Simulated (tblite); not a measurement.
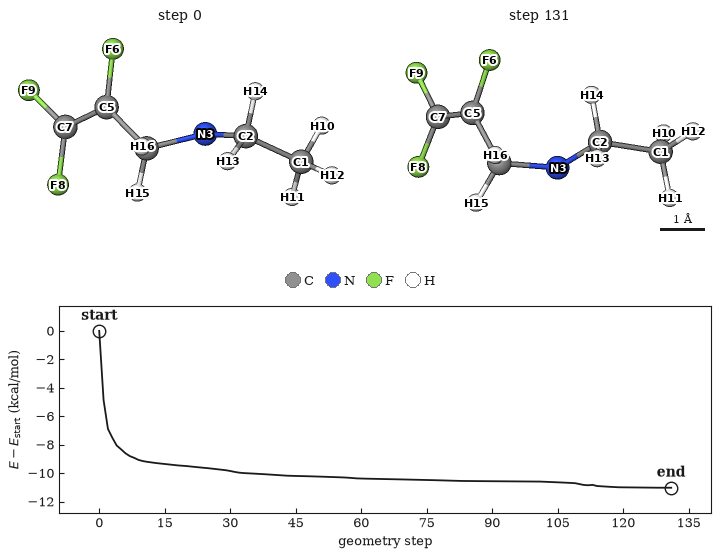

First and last geometry of a relaxation of C₅H₇F₃N (multiplicity 2), with the history of the run. The picture is a ball-and-stick view, seen at a tilt.

All numbers below come from GFN2-xTB geometry optimisation, gas phase in tblite. 

Q: Read the history and describe the run.

A: It converged. Over 131 geometry steps the energy falls by 11.0 kcal/mol. The atom that moves furthest after the best rigid fit is an H atom (1.05 Å). By element the largest moves are H 1.05 Å, N 0.82 Å, F 0.77 Å, C 0.44 Å. Near-neighbour distances that change, for instance: C–N 1.449 → 1.400 Å, C–F 1.360 → 1.326 Å, C–N 1.453 → 1.419 Å, C–H 1.116 → 1.087 Å. Bond angles that change, for instance: F–C–F 117.4° → 110.8°, C–C–C 120.3° → 125.9°, C–C–H 104.5° → 109.9°. Among other motions, groups turn about C–N by about 40°, C–N by about 40°.

```csv
step,"E − E(0), kcal/mol"
0,0.00
1,-4.86
2,-6.89
3,-7.51
4,-8.06
5,-8.32
6,-8.60
7,-8.80
8,-8.93
9,-9.07
10,-9.15
16,-9.40
23,-9.60
29,-9.80
35,-10.03
42,-10.17
48,-10.22
55,-10.29
61,-10.39
67,-10.42
74,-10.48
80,-10.53
86,-10.56
93,-10.57
99,-10.58
106,-10.66
112,-10.85
118,-10.98
125,-11.02
131,-11.03
```

Cost: the GFN2-xTB geometry optimisation behind this (16 atoms in its input) took 0.52 s on one thread of AMD EPYC 9R45, with a peak memory of 0.18 GiB. The host was shared with other jobs, which can slow a run.
